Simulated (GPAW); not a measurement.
# Where the electrons go in BaTiO₃

BaTiO₃, cubic, space group Pm3̄m (No. 221), a = 4.032 Å. Plotted is the density by PBE in GPAW (a 550 eV cutoff and 5 × 5 × 5 k-points) minus the superposed densities of free spherical atoms, in a plane that holds the shortest Ti–O distance. The cell and the atoms were relaxed with PBE first. Red marks more electrons than in the free atoms, blue fewer; grey discs hide the 0.65 Å about each nucleus in or near the plane.

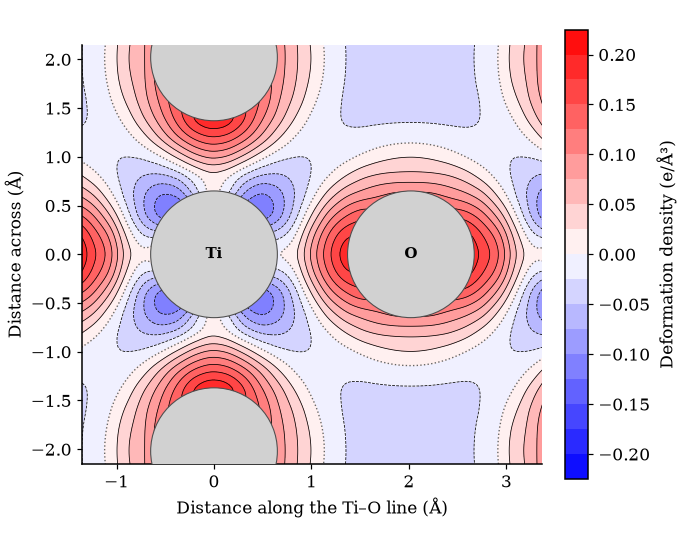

Ti and O are 2.02 Å apart. Halfway between them the deformation density is 0.090 e/Å³. Counted over the region closer to an atom than to any other, the charges are O −0.26 e, Ba +0.23 e and Ti +0.53 e (positive where electrons were lost). In the whole cell, more than half an ångström from the nuclei, the deformation density runs from −0.203 to 0.222 e/Å³.

Unless a measurement is named, the values are calculated.

Run time: 6.9 s on 4 MPI ranks of Arm Neoverse V2, shared host (GPAW, SCF and density, PBE, BaTiO3, 5 atoms, k-mesh 5×5×5, cutoff 550 eV).
